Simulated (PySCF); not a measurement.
## NMR shielding calculation of C₇H₁₃NO

- system: C₇H₁₃NO
- method: GIAO PBE0/6-31G* NMR shielding, non-relativistic, gas phase (PySCF 2.14.0)

The geometry comes from this level: GFN2-xTB. Figures and captions count atoms from 1; the log counts them from 0 in places.

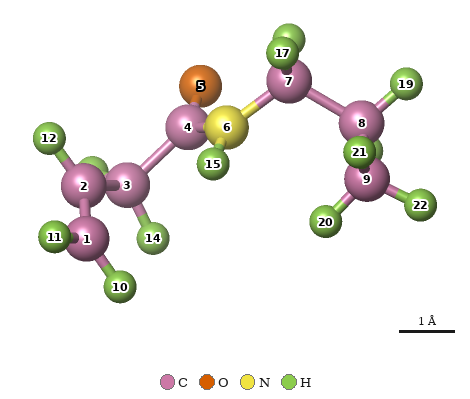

**Figure 1.** The structure as given in the input (ball-and-stick view, seen at a tilt; atoms are numbered from 1 in the order of the input). Bond lengths as drawn: C–C 1.32 to 1.53 Å, C–H 1.08 to 1.10 Å, C–N 1.35 to 1.44 Å, C–O 1.21 Å and H–N 1.01 Å.

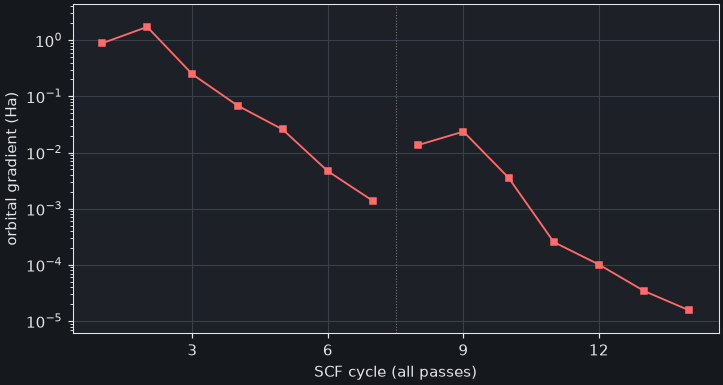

**Figure 2.** Convergence of the self-consistent field: orbital gradient against the SCF cycle. The dotted line marks the change from a coarse to the final integration grid. The first 7 cycles use a coarse grid, the final grid takes over at cycle 8, and the field converges after 14 cycles in all.

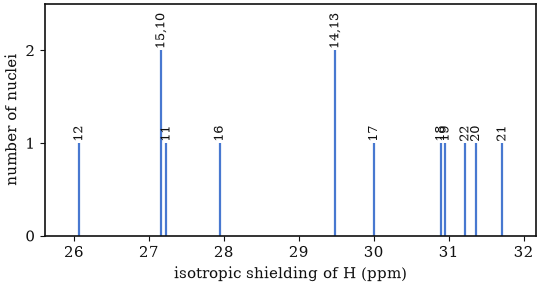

**Figure 3.** Isotropic shieldings of the hydrogen nuclei in this fixed geometry, labelled by atom number; shielding grows to the right, so chemical shift grows to the left. The least shielded is H12 (26.1 ppm), the most shielded H21 (31.7 ppm).

The input that produced these results follows, with the program's output.

## Input
```
{"job": {"xc": "PBE0", "basis": "6-31G*", "kind": "nmr", "pop": false}, "charge": 0, "multiplicity": 1}
C     -2.656869    -1.619745     0.178095
C     -2.686270    -0.311922     0.366345
C     -2.165396     0.692981    -0.606977
C     -0.879672     1.361870    -0.109414
O     -0.690898     2.556527    -0.169497
N      0.016510     0.485752     0.387957
C      1.329541     0.873168     0.846681
C      2.436763     0.430322    -0.113362
C      2.547357    -1.086682    -0.218008
H     -2.272174    -2.054976    -0.731093
H     -3.032297    -2.311412     0.912619
H     -3.083007     0.097786     1.285815
H     -2.897739     1.484370    -0.772991
H     -1.942175     0.217837    -1.565756
H     -0.214761    -0.495214     0.391496
H      1.320422     1.962776     0.924030
H      1.502737     0.444610     1.839490
H      2.238793     0.855025    -1.098989
H      3.382411     0.839656     0.245453
H      1.646530    -1.515175    -0.651770
H      2.702595    -1.527273     0.764870
H      3.387188    -1.360896    -0.851603
```

The first line tells a small driver script what to run in PySCF; the rest is the geometry in Å.

Run as:
```bash
OMP_NUM_THREADS=1 python <driver script> task.json out
```

## The program's output
```
coarse grid: 17816 points
cycle   1  E = -403.9674200928  dE =  1.208e+00  |g| = 8.800e-01  |ddm| = 4.210e+00
cycle   2  E = -403.5258310294  dE =  4.416e-01  |g| = 1.724e+00  |ddm| = 2.726e+00
cycle   3  E = -404.1227187371  dE = -5.969e-01  |g| = 2.472e-01  |ddm| = 2.081e+00
cycle   4  E = -404.1364230000  dE = -1.370e-02  |g| = 6.861e-02  |ddm| = 2.888e-01
cycle   5  E = -404.1373329168  dE = -9.099e-04  |g| = 2.573e-02  |ddm| = 7.171e-02
cycle   6  E = -404.1374814715  dE = -1.486e-04  |g| = 4.645e-03  |ddm| = 2.389e-02
cycle   7  E = -404.1374857691  dE = -4.298e-06  |g| = 1.372e-03  |ddm| = 4.442e-03
final grid: 170496 points
cycle   8  E = -404.0580258669  dE = -3.075e-05  |g| = 1.360e-02  |ddm| = 2.849e-02
cycle   9  E = -404.0579507896  dE =  7.508e-05  |g| = 2.360e-02  |ddm| = 3.285e-02
cycle  10  E = -404.0580665857  dE = -1.158e-04  |g| = 3.561e-03  |ddm| = 2.293e-02
cycle  11  E = -404.0580693662  dE = -2.781e-06  |g| = 2.549e-04  |ddm| = 3.210e-03
cycle  12  E = -404.0580693804  dE = -1.413e-08  |g| = 1.014e-04  |ddm| = 3.849e-04
cycle  13  E = -404.0580693827  dE = -2.344e-09  |g| = 3.427e-05  |ddm| = 1.327e-04
cycle  14  E = -404.0580693830  dE = -2.533e-10  |g| = 1.550e-05  |ddm| = 4.379e-05
converged SCF energy = -404.0580693830

GIAO shielding tensors (ppm)
atom      isotropic    diamagn.    paramagn.     s11        s22        s33       span
  0 C       83.376     258.347    -174.971    -14.938     97.365    167.700    182.638
  1 C       65.243     253.141    -187.898    -45.473     64.971    176.231    221.704
  2 C      152.378     252.063     -99.685    131.602    155.170    170.364     38.762
  3 C       42.973     244.776    -201.802    -36.474     53.828    111.566    148.039
  4 O      -25.190     398.131    -423.321   -314.913   -127.275    366.618    681.531
  5 N      154.393     330.968    -176.575     55.878    195.776    211.524    155.646
  6 C      156.015     243.210     -87.195    131.754    165.105    171.187     39.433
  7 C      170.588     243.317     -72.730    160.927    168.316    182.519     21.592
  8 C      183.171     248.800     -65.629    170.793    183.386    195.333     24.540
  9 H       27.179      33.022      -5.843     23.628     27.110     30.799      7.171
 10 H       27.232      29.233      -2.002     24.479     26.690     30.526      6.047
 11 H       26.067      29.237      -3.170     23.458     26.713     28.029      4.571
 12 H       29.489      29.417       0.073     25.988     28.907     33.574      7.586
 13 H       29.477      32.299      -2.822     27.855     28.446     32.131      4.277
 14 H       27.145      37.020      -9.875     19.026     28.304     34.104     15.078
 15 H       27.942      30.982      -3.040     23.037     28.651     32.139      9.102
 16 H       30.000      31.231      -1.232     24.659     29.626     35.715     11.056
 17 H       30.894      30.498       0.396     26.695     30.510     35.478      8.783
 18 H       30.955      30.109       0.846     25.559     29.881     37.426     11.867
 19 H       31.361      32.100      -0.739     26.399     31.575     36.109      9.710
 20 H       31.713      30.995       0.718     28.376     29.295     37.468      9.092
 21 H       31.219      30.010       1.208     26.703     28.685     38.268     11.565
```

## Summary

| quantity | value |
| --- | --- |
| outcome | converged |
| total energy | −404.058069 hartree |
| HOMO | −6.70 eV |
| LUMO | 0.34 eV |
| dipole moment | 3.45 D |
| isotropic shielding, C | 43.0 to 183.2 ppm |
| isotropic shielding, O | −25.2 ppm |
| isotropic shielding, N | 154.4 ppm |
| isotropic shielding, H | 26.1 to 31.7 ppm |
| hardware | 1 CPU thread, shared host |
| wall time | 16 s |
| peak memory | 0.79 GiB |

Hardware: one thread of AMD EPYC 9R14. The machine was shared with other jobs.
